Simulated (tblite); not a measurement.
**Geometry relaxation, with input and output: C5H12BNSi2 (part 1 of 2)**

- system: C5H12BNSi2
- method: GFN2-xTB geometry optimisation, gas phase (tblite 0.8.0)

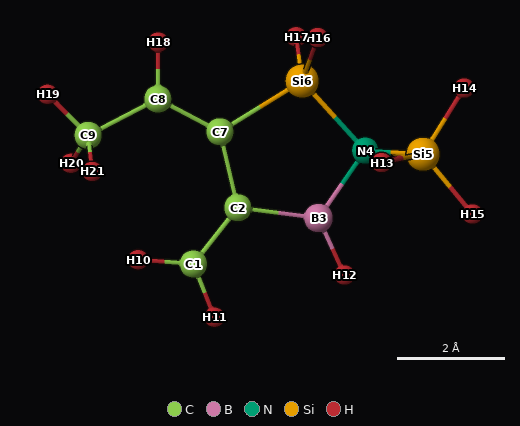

Figure 1. The starting structure (ball-and-stick view, seen at a tilt; atoms are numbered from 1 in the order of the input).

### Input file
```
{"job": {"kind": "relax", "xc": "GFN2-xTB", "basis": "xTB"}, "charge": 0, "multiplicity": 1}
C      1.145600    -2.008500     0.174400
C      0.306000    -0.963400     0.327400
B     -1.192400    -1.191300     0.706700
N     -2.077900     0.064700     0.845600
Si    -3.240800     0.058300    -0.504800
Si    -0.918400     1.397000     0.597100
C      0.621400     0.476200     0.223400
C      1.767700     1.118200    -0.080200
C      3.071000     0.463700    -0.418600
H      2.173900    -1.906500    -0.060300
H      0.767800    -3.020800     0.287900
H     -1.661500    -2.274500     0.834500
H     -2.525600    -0.024100    -1.784000
H     -4.027300     1.298100    -0.483700
H     -4.151200    -1.081400    -0.385500
H     -1.282200     2.274200    -0.514100
H     -0.749200     2.168000     1.846200
H      1.746800     2.191800    -0.106500
H      3.814500     1.254900    -0.649700
H      3.449200    -0.107100     0.456800
H      2.953800    -0.170400    -1.313000
```

The first line tells a small driver script what to run in tblite; the rest is the geometry in Å.

Command:
```bash
OMP_NUM_THREADS=1 python <driver script> task.json out
```

### What the program printed
```
step      E/eV     max force
  0    -664.59901    2.809
  1    -664.79643    1.924
  2    -664.89741    1.146
  3    -664.94534    0.754
  4    -665.02207    0.520
  5    -665.05556    0.516
  6    -665.09459    0.506
  7    -665.12460    0.531
  8    -665.16114    0.471
  9    -665.18839    0.417
 10    -665.21093    0.395
 11    -665.23168    0.403
 12    -665.25485    0.377
 13    -665.27793    0.389
 14    -665.29322    0.309
 15    -665.30271    0.260
 16    -665.31313    0.276
 17    -665.32531    0.316
 18    -665.33554    0.256
 19    -665.34310    0.198
 20    -665.34936    0.213
 21    -665.35575    0.248
 22    -665.36378    0.261
 23    -665.37229    0.226
 24    -665.37911    0.194
 25    -665.38396    0.144
 26    -665.38782    0.154
 27    -665.39199    0.191
 28    -665.39756    0.239
 29    -665.40484    0.279
 30    -665.41391    0.218
 31    -665.42439    0.238
 32    -665.43475    0.205
 33    -665.44339    0.194
 34    -665.45031    0.169
 35    -665.45694    0.193
 36    -665.46547    0.219
 37    -665.47681    0.277
 38    -665.48940    0.400
 39    -665.50270    0.288
 40    -665.51525    0.335
 41    -665.52761    0.328
 42    -665.53768    0.389
 43    -665.54889    0.234
 44    -665.56030    0.203
 45    -665.56764    0.303
 46    -665.57781    0.306
 47    -665.58781    0.167
 48    -665.59314    0.180
 49    -665.59725    0.129
 50    -665.60056    0.117
 51    -665.60314    0.141
 52    -665.60539    0.124
 53    -665.60780    0.136
 54    -665.61060    0.129
 55    -665.61338    0.145
 56    -665.61560    0.130
 57    -665.61746    0.132
 58    -665.61926    0.119
 59    -665.62115    0.093
 60    -665.62268    0.093
 61    -665.62371    0.074
 62    -665.62452    0.075
 63    -665.62540    0.074
 64    -665.62638    0.082
 65    -665.62735    0.077
 66    -665.62821    0.067
 67    -665.62901    0.074
 68    -665.62988    0.099
 69    -665.63084    0.097
 70    -665.63181    0.073
 71    -665.63266    0.062
 72    -665.63340    0.068
 73    -665.63411    0.069
 74    -665.63488    0.063
 75    -665.63568    0.061
 76    -665.63652    0.067
 77    -665.63729    0.060
 78    -665.63803    0.071
 79    -665.63863    0.065
 80    -665.63917    0.058
 81    -665.63954    0.053
 82    -665.63986    0.036
 83    -665.64015    0.046
 84    -665.64037    0.043
 85    -665.64054    0.031
 86    -665.64068    0.032
 87    -665.64086    0.040
 88    -665.64107    0.048
 89    -665.64126    0.039
 90    -665.64142    0.032
 91    -665.64159    0.032
 92    -665.64183    0.035
 93    -665.64211    0.035
 94    -665.64236    0.030
 95    -665.64256    0.027
 96    -665.64276    0.035
 97    -665.64300    0.045
 98    -665.64329    0.042
 99    -665.64359    0.037
100    -665.64388    0.041
101    -665.64420    0.058
102    -665.64457    0.064
103    -665.64500    0.056
104    -665.64545    0.049
105    -665.64603    0.070
106    -665.64679    0.097
107    -665.64768    0.074
108    -665.64839    0.060
109    -665.64895    0.048
110    -665.64925    0.057
111    -665.64965    0.040
112    -665.65005    0.042
113    -665.65039    0.037
114    -665.65068    0.036
115    -665.65100    0.050
116    -665.65136    0.046
117    -665.65167    0.037
118    -665.65184    0.025
119    -665.65193    0.027
120    -665.65202    0.024
121    -665.65215    0.030
122    -665.65235    0.040
123    -665.65259    0.050
124    -665.65281    0.043
125    -665.65295    0.024
126    -665.65305    0.022
127    -665.65315    0.025
128    -665.65329    0.029
129    -665.65338    0.021
130    -665.65346    0.017
131    -665.65351    0.012
132    -665.65356    0.013
133    -665.65359    0.011
134    -665.65362    0.011
135    -665.65365    0.011
136    -665.65368    0.012
137    -665.65371    0.013
138    -665.65373    0.011
139    -665.65375    0.009
```

### Trajectory as extended XYZ (Å, eV, eV/Å), 23 of the 140 frames kept, from step=0 to step=139
```
21
Properties=species:S:1:pos:R:3:forces:R:3 step=0 energy=-664.59901
C     1.1456   -2.0085    0.1744   -0.7570   0.2460   0.1240
C     0.3060   -0.9634    0.3274    0.1480  -0.2170   0.2730
B    -1.1924   -1.1913    0.7067   -1.4040   1.0360   0.3160
N    -2.0779    0.0647    0.8456    1.6110  -1.3680  -1.8500
Si   -3.2408    0.0583   -0.5048   -0.0460  -0.1610   0.7010
Si   -0.9184    1.3970    0.5971   -1.0440   0.8620   0.8390
C     0.6214    0.4762    0.2234    1.0150  -0.3940  -0.2820
C     1.7677    1.1182   -0.0802   -0.3230  -1.0630   0.0260
C     3.0710    0.4637   -0.4186    0.5170   0.5500   0.0600
H     2.1739   -1.9065   -0.0603    0.5480  -0.0390  -0.1580
H     0.7678   -3.0208    0.2879    0.1240   0.2510  -0.0070
H    -1.6615   -2.2745    0.8345    0.0520   0.4610   0.0130
H    -2.5256   -0.0241   -1.7840   -0.0910  -0.0170  -0.1330
H    -4.0273    1.2981   -0.4837    0.1720  -0.0520   0.1480
H    -4.1512   -1.0814   -0.3855    0.1180  -0.0050   0.0960
H    -1.2822    2.2742   -0.5141   -0.0510   0.1440  -0.0230
H    -0.7492    2.1680    1.8462   -0.2280  -0.1160  -0.0900
H     1.7468    2.1918   -0.1065    0.0080   0.2040   0.0390
H     3.8145    1.2549   -0.6497   -0.3040  -0.5470   0.0850
H     3.4492   -0.1071    0.4568   -0.2280   0.1500  -0.7030
H     2.9538   -0.1704   -1.3130    0.1630   0.0750   0.5250
21
Properties=species:S:1:pos:R:3:forces:R:3 step=6 energy=-665.09459
C     1.1398   -1.9918    0.1824    0.1300  -0.1620   0.0930
C     0.3125   -0.9667    0.3998    0.1990   0.0380   0.0500
B    -1.1936   -1.1774    0.7058   -0.2610   0.2090  -0.0670
N    -1.9470    0.0289    0.5933   -0.1390  -0.0250   0.0870
Si   -3.2798    0.0336   -0.5154   -0.0310  -0.0150  -0.0200
Si   -0.9139    1.4556    0.6129   -0.0880   0.0170   0.0480
C     0.6220    0.4622    0.2512    0.3660  -0.0200   0.1680
C     1.7592    1.0762   -0.0834    0.3030   0.0450   0.0020
C     3.0836    0.4853   -0.4229    0.1770  -0.1790  -0.0280
H     2.1750   -1.9119   -0.0802    0.1620   0.0500  -0.1370
H     0.7772   -3.0000    0.2956   -0.0210  -0.0670   0.0590
H    -1.7034   -2.2188    0.8510   -0.0770  -0.0050   0.0400
H    -2.5842   -0.0260   -1.7951   -0.1850  -0.0450  -0.4690
H    -3.9927    1.2978   -0.4257   -0.0970   0.1240   0.1690
H    -4.1489   -1.1150   -0.3448   -0.0710  -0.1280   0.1350
H    -1.3057    2.3143   -0.5011   -0.0040   0.2050   0.0330
H    -0.8224    2.1722    1.8990   -0.2520  -0.1560  -0.1060
H     1.7419    2.1548   -0.0985   -0.0330   0.1790  -0.0370
H     3.8301    1.2476   -0.6554   -0.1830  -0.0660   0.0420
H     3.4506   -0.1190    0.4040    0.0880   0.0140   0.1370
H     2.9906   -0.1850   -1.2729    0.0150  -0.0150  -0.1960
21
Properties=species:S:1:pos:R:3:forces:R:3 step=13 energy=-665.27793
C     1.1790   -1.9922    0.2262   -0.0640  -0.0670  -0.0400
C     0.3552   -0.9668    0.4835    0.2950   0.2410  -0.0750
B    -1.1842   -1.1464    0.6800    0.0120   0.1940  -0.0200
N    -1.9294    0.0383    0.4389    0.2070  -0.0710  -0.0250
Si   -3.3286    0.0253   -0.5798   -0.0180   0.0400  -0.0940
Si   -0.8995    1.4518    0.5801   -0.0310   0.1840   0.0570
C     0.6913    0.4733    0.3507   -0.1980  -0.1390  -0.1640
C     1.8163    1.0706   -0.0533    0.1080   0.0130  -0.0790
C     3.1253    0.4502   -0.4270    0.0240   0.1430   0.0760
H     2.1972   -1.9192   -0.1257   -0.1010   0.0770   0.1610
H     0.8074   -3.0031    0.3271    0.0250   0.0480   0.0190
H    -1.7442   -2.1411    0.8671   -0.0700  -0.3810   0.0370
H    -2.8103   -0.0480   -1.9695   -0.2600   0.0250   0.1470
H    -4.0025    1.2940   -0.3078   -0.0900  -0.0150  -0.0460
H    -4.1454   -1.1412   -0.2590   -0.0230   0.0110  -0.0020
H    -1.2924    2.4267   -0.4412    0.1350  -0.0180  -0.0510
H    -1.0202    2.0914    1.8980   -0.0740  -0.0940   0.0350
H     1.7881    2.1548   -0.1274    0.0650  -0.1010   0.0330
H     3.8440    1.2297   -0.6645    0.0890   0.0070   0.0090
H     3.5108   -0.1370    0.4050    0.0460  -0.0710  -0.0340
H     3.0331   -0.1942   -1.3015   -0.0760  -0.0260   0.0550
21
Properties=species:S:1:pos:R:3:forces:R:3 step=19 energy=-665.34310
C     1.1834   -1.9815    0.2427    0.0600   0.0480   0.0480
C     0.3746   -0.9426    0.4905   -0.0500  -0.0430  -0.1020
B    -1.1724   -1.1452    0.6647    0.0400   0.0150  -0.1500
N    -1.8943    0.0345    0.3459   -0.0790  -0.0470  -0.0240
Si   -3.3548    0.0345   -0.5854   -0.1640  -0.0230   0.0210
Si   -0.8955    1.4653    0.5673    0.0750  -0.0780  -0.1040
C     0.7074    0.4923    0.3256   -0.0260  -0.0890   0.0830
C     1.8560    1.0710   -0.0485   -0.0680   0.0240   0.0460
C     3.1642    0.4455   -0.4146   -0.0790   0.0050  -0.0080
H     2.2045   -1.8967   -0.0863    0.0260  -0.0170   0.0560
H     0.8197   -2.9937    0.3576    0.0030   0.1090   0.0200
H    -1.7232   -2.1664    0.8686    0.1250   0.1460  -0.0480
H    -3.0375   -0.0458   -2.0224    0.0190   0.0550   0.0680
H    -4.0522    1.2792   -0.2748   -0.0320   0.0660   0.0100
H    -4.1458   -1.1319   -0.2187   -0.0630  -0.0810   0.0690
H    -1.2142    2.4815   -0.4388    0.0660  -0.0410  -0.0260
H    -1.1489    2.0046    1.9105    0.0410  -0.0250   0.0080
H     1.8441    2.1509   -0.1328    0.0190   0.0470   0.0410
H     3.8883    1.2196   -0.6607    0.0260  -0.0680   0.0140
H     3.5616   -0.1651    0.3964   -0.0280   0.0280  -0.0060
H     3.0258   -0.1931   -1.2872    0.0890  -0.0280  -0.0170
21
Properties=species:S:1:pos:R:3:forces:R:3 step=25 energy=-665.38396
C     1.2102   -1.9640    0.2653    0.0030   0.0170  -0.0180
C     0.3820   -0.9285    0.4375   -0.0610  -0.0450   0.0240
B    -1.1618   -1.1345    0.5812   -0.0080  -0.0910   0.0040
N    -1.9113    0.0315    0.2820   -0.0130   0.0170  -0.0360
Si   -3.4351    0.0337   -0.5564    0.0490  -0.0040   0.0250
Si   -0.8972    1.4491    0.5396   -0.0270   0.0070  -0.0660
C     0.7141    0.4978    0.3115    0.0390   0.1160  -0.0570
C     1.8683    1.0795   -0.0399    0.0270   0.0070  -0.0290
C     3.1691    0.4409   -0.4096    0.0740  -0.0660  -0.0140
H     2.2431   -1.8837   -0.0153    0.0890  -0.0590   0.0860
H     0.8229   -2.9618    0.3867    0.0600  -0.0920  -0.0190
H    -1.6601   -2.1633    0.8415   -0.0810   0.0330  -0.1150
H    -3.1575   -0.0135   -2.0023   -0.0190  -0.0130   0.0210
H    -4.1082    1.3010   -0.2578   -0.0070  -0.0670   0.0950
H    -4.1861   -1.1608   -0.1639   -0.0020   0.1000   0.0400
H    -1.1261    2.4835   -0.4680   -0.0420   0.0080  -0.0180
H    -1.1809    1.9337    1.8990    0.0390   0.0320  -0.0420
H     1.8743    2.1610   -0.0997   -0.0020   0.0390   0.0490
H     3.9187    1.1906   -0.6490   -0.0290   0.0860  -0.0160
H     3.5651   -0.1717    0.3983   -0.0520  -0.0250   0.1010
H     3.0475   -0.2036   -1.2808   -0.0370  -0.0010  -0.0160
21
Properties=species:S:1:pos:R:3:forces:R:3 step=32 energy=-665.43475
C     1.2628   -1.9577    0.2982    0.0010  -0.0600   0.0550
C     0.4022   -0.9337    0.3557    0.0870  -0.0410  -0.0600
B    -1.1492   -1.1458    0.4478   -0.0070  -0.0190  -0.1030
N    -1.9000    0.0236    0.1784    0.0110   0.1410   0.0380
Si   -3.4997    0.0408   -0.5052    0.0660   0.0190   0.0270
Si   -0.8901    1.4412    0.4517   -0.0770   0.0880   0.0970
C     0.7269    0.5009    0.2528    0.0020   0.1010   0.0120
C     1.8887    1.0994   -0.0443   -0.0170  -0.0920   0.0710
C     3.1822    0.4337   -0.3923   -0.0120   0.0490   0.0050
H     2.3290   -1.9079    0.1737    0.0310   0.1720  -0.0130
H     0.8922   -2.9630    0.3968   -0.1270  -0.1280   0.0360
H    -1.6876   -2.1576    0.6774    0.0300  -0.1050  -0.0880
H    -3.3178    0.0120   -1.9608   -0.0610  -0.0200  -0.0520
H    -4.1815    1.2738   -0.1183    0.0410   0.0770   0.0820
H    -4.2527   -1.1197   -0.0393    0.0190  -0.0480   0.0220
H    -1.0852    2.5035   -0.5393   -0.0740  -0.0660   0.0280
H    -1.1728    1.8930    1.8297    0.0210   0.0490  -0.1510
H     1.9264    2.1869   -0.0196   -0.0870  -0.1680  -0.0790
H     3.9309    1.1857   -0.6333    0.0650  -0.0850   0.0570
H     3.5256   -0.1718    0.4500    0.1030   0.1030  -0.1220
H     3.0610   -0.2203   -1.2606   -0.0160   0.0340   0.1380
21
Properties=species:S:1:pos:R:3:forces:R:3 step=38 energy=-665.48940
C     1.2951   -1.9733    0.3460   -0.0750   0.1370  -0.0340
C     0.4148   -0.9605    0.2709    0.0660   0.0690   0.0760
B    -1.1407   -1.1655    0.2733   -0.0030   0.1130   0.0560
N    -1.8861    0.0312    0.1075   -0.1410  -0.1280  -0.0720
Si   -3.5394    0.0623   -0.4505    0.0000   0.0280   0.0030
Si   -0.8871    1.4483    0.3863    0.1010  -0.1600   0.0520
C     0.7287    0.4885    0.2167    0.0310  -0.2700  -0.0140
C     1.9039    1.0820   -0.0208    0.0300   0.0940  -0.0440
C     3.2101    0.4387   -0.3627   -0.0630   0.0010   0.1020
H     2.3746   -1.8537    0.3468   -0.3740  -0.1360   0.0430
H     0.9184   -2.9916    0.4199    0.1890   0.2750  -0.0270
H    -1.6857   -2.1839    0.4486    0.0010  -0.1130  -0.1450
H    -3.4966    0.0211   -1.9280   -0.0470   0.0530   0.1840
H    -4.1909    1.2779    0.0550    0.1380   0.0030  -0.0580
H    -4.2722   -1.0901    0.0750    0.0660  -0.0440  -0.0120
H    -1.1149    2.4993   -0.6017   -0.0190   0.0050  -0.0810
H    -1.1636    1.9317    1.7433   -0.0120   0.0630   0.0340
H     1.9137    2.1635    0.0013    0.0530   0.0880  -0.0200
H     3.9783    1.1730   -0.6055   -0.1730  -0.0160  -0.0850
H     3.5737   -0.1436    0.4805    0.0790  -0.0500   0.0690
H     3.0569   -0.2383   -1.2025    0.1520  -0.0110  -0.0280
21
Properties=species:S:1:pos:R:3:forces:R:3 step=44 energy=-665.56030
C     1.3008   -1.9456    0.4016   -0.0220  -0.0890   0.0670
C     0.4169   -0.9686    0.1668   -0.1140   0.0340   0.0580
B    -1.1383   -1.1942    0.0440    0.0960   0.0020   0.0140
N    -1.8952    0.0075    0.0079    0.0400  -0.1380   0.0710
Si   -3.6053    0.0867   -0.3413    0.0240  -0.0390   0.0150
Si   -0.8823    1.4194    0.2995   -0.0280  -0.0350  -0.0490
C     0.7377    0.4715    0.1523   -0.1180  -0.1100   0.0970
C     1.9228    1.0701   -0.0024    0.0010   0.0340  -0.0160
C     3.2411    0.4314   -0.2989    0.0250  -0.0050  -0.0710
H     2.3453   -1.8020    0.6160    0.0140   0.1070  -0.0500
H     0.9883   -2.9771    0.4444   -0.1350  -0.0050  -0.0390
H    -1.6453   -2.2574    0.0485    0.0140   0.1740  -0.1020
H    -3.7605    0.0732   -1.8043   -0.0080   0.0710   0.0630
H    -4.1535    1.3109    0.2592    0.1230  -0.0510  -0.0570
H    -4.2794   -1.0793    0.2318    0.0430  -0.0050   0.0240
H    -1.1355    2.4416   -0.7146    0.0100   0.0150  -0.1080
H    -1.1298    1.9977    1.6237   -0.0550  -0.0490   0.0730
H     1.9152    2.1519    0.0302    0.1470   0.0570   0.0010
H     3.9818    1.1652   -0.5987   -0.0030   0.1680  -0.0210
H     3.6527   -0.1131    0.5495   -0.0840   0.0540   0.0970
H     3.1135   -0.2731   -1.1157    0.0280  -0.1900  -0.0670
21
Properties=species:S:1:pos:R:3:forces:R:3 step=51 energy=-665.60314
C     1.2907   -1.9411    0.4455   -0.0530   0.0010  -0.0180
C     0.4147   -0.9735    0.1567   -0.1000   0.0630  -0.0760
B    -1.1230   -1.2046   -0.0630    0.0090  -0.0070   0.0170
N    -1.8949   -0.0181   -0.0150    0.0500   0.0440  -0.0110
Si   -3.6177    0.0779   -0.2822    0.0730  -0.0320  -0.0200
Si   -0.8954    1.4087    0.2585    0.0590   0.0180  -0.0210
C     0.7335    0.4648    0.1584   -0.0100   0.0490  -0.0070
C     1.9238    1.0532   -0.0080    0.0110   0.0450  -0.0060
C     3.2536    0.4276   -0.2892   -0.0070  -0.0190   0.0200
H     2.3133   -1.7561    0.7222    0.0290  -0.0580  -0.0010
H     0.9761   -2.9719    0.4448    0.0110  -0.0390   0.0330
H    -1.6264   -2.2536   -0.2085    0.0150   0.0310  -0.0250
H    -3.8912    0.1292   -1.7244    0.0360  -0.0100   0.0140
H    -4.0675    1.3185    0.3468   -0.0050   0.0290   0.0510
H    -4.2588   -1.0880    0.3226    0.0090  -0.0090   0.0150
H    -1.1471    2.3939   -0.8034    0.0400  -0.0660   0.0330
H    -1.1451    2.0084    1.5750   -0.0760  -0.0390   0.0040
H     1.9594    2.1351    0.0359   -0.0980   0.0400  -0.0100
H     3.9585    1.1921   -0.6107    0.0030  -0.0610  -0.0510
H     3.6648   -0.0500    0.5989    0.0270   0.0410   0.0700
H     3.1696   -0.3356   -1.0616   -0.0230  -0.0190  -0.0080
21
Properties=species:S:1:pos:R:3:forces:R:3 step=57 energy=-665.61746
C     1.2772   -1.9397    0.4595    0.0390   0.0040  -0.0170
C     0.4151   -0.9718    0.1295    0.0610  -0.0240   0.0390
B    -1.1132   -1.1962   -0.1255    0.0120  -0.0270  -0.0410
N    -1.8796   -0.0122   -0.0416   -0.0630  -0.0440  -0.0130
Si   -3.6078    0.0774   -0.2517   -0.0140   0.0010   0.0130
Si   -0.8854    1.4105    0.2448   -0.0480  -0.0200  -0.0340
C     0.7370    0.4642    0.1505    0.0480   0.0740  -0.0410
C     1.9247    1.0587   -0.0133    0.0110   0.0050  -0.0050
C     3.2559    0.4256   -0.2768    0.0090   0.0230   0.0090
H     2.2949   -1.7622    0.7682   -0.0420   0.0020  -0.0050
H     0.9677   -2.9721    0.4623   -0.0410  -0.0300  -0.0090
H    -1.6136   -2.2318   -0.3402   -0.0060  -0.0330   0.0050
H    -3.9379    0.1468   -1.6797    0.0400  -0.0180  -0.0020
H    -4.0258    1.3101    0.4139   -0.0260   0.0400   0.0350
H    -4.2375   -1.0852    0.3747    0.0360  -0.0050  -0.0110
H    -1.1302    2.3604   -0.8458    0.0450   0.0410   0.0310
H    -1.2014    1.9873    1.5538   -0.0090   0.0270   0.0210
H     1.9399    2.1422    0.0336    0.0340  -0.0140  -0.0160
H     3.9617    1.1688   -0.6424   -0.0270   0.0140  -0.0500
H     3.6750    0.0100    0.6415   -0.0200  -0.0180  -0.0350
H     3.1744   -0.3738   -1.0156   -0.0390   0.0020   0.1260
21
Properties=species:S:1:pos:R:3:forces:R:3 step=63 energy=-665.62540
C     1.2698   -1.9407    0.4622    0.0040   0.0030   0.0090
C     0.4215   -0.9686    0.1093    0.0390  -0.0090  -0.0050
B    -1.1028   -1.2002   -0.1719   -0.0040   0.0300   0.0030
N    -1.8779   -0.0241   -0.0571   -0.0010   0.0380  -0.0150
Si   -3.6077    0.0822   -0.2280   -0.0360   0.0060   0.0610
Si   -0.8903    1.4021    0.2315    0.0050   0.0240   0.0230
C     0.7404    0.4709    0.1335   -0.0110  -0.0110   0.0190
C     1.9268    1.0705   -0.0174   -0.0080  -0.0190   0.0190
C     3.2560    0.4317   -0.2644   -0.0140  -0.0350  -0.0040
H     2.2778   -1.7663    0.7998    0.0020   0.0000   0.0070
H     0.9503   -2.9717    0.4679   -0.0090   0.0250  -0.0310
H    -1.5981   -2.2319   -0.4134    0.0050  -0.0410   0.0060
H    -3.9516    0.1523   -1.6500    0.0000   0.0090  -0.0360
H    -4.0148    1.3144    0.4594    0.0130  -0.0660  -0.0320
H    -4.2155   -1.0894    0.4021    0.0030  -0.0030  -0.0020
H    -1.0978    2.3587   -0.8598   -0.0100   0.0470   0.0160
H    -1.2341    1.9770    1.5379    0.0250   0.0030  -0.0330
H     1.9453    2.1537    0.0261    0.0050  -0.0090  -0.0010
H     3.9552    1.1558   -0.6785   -0.0170  -0.0230  -0.0040
H     3.6806    0.0460    0.6637    0.0190   0.0650   0.0110
H     3.1579   -0.4055   -0.9533   -0.0130  -0.0330  -0.0110
```

Time and hardware: the GFN2-xTB geometry optimisation behind this (21 atoms in its input) took 2.5 s of wall time on one thread of Arm Neoverse N1, with a peak memory of 0.18 GiB. The host was shared, so the time is rough.
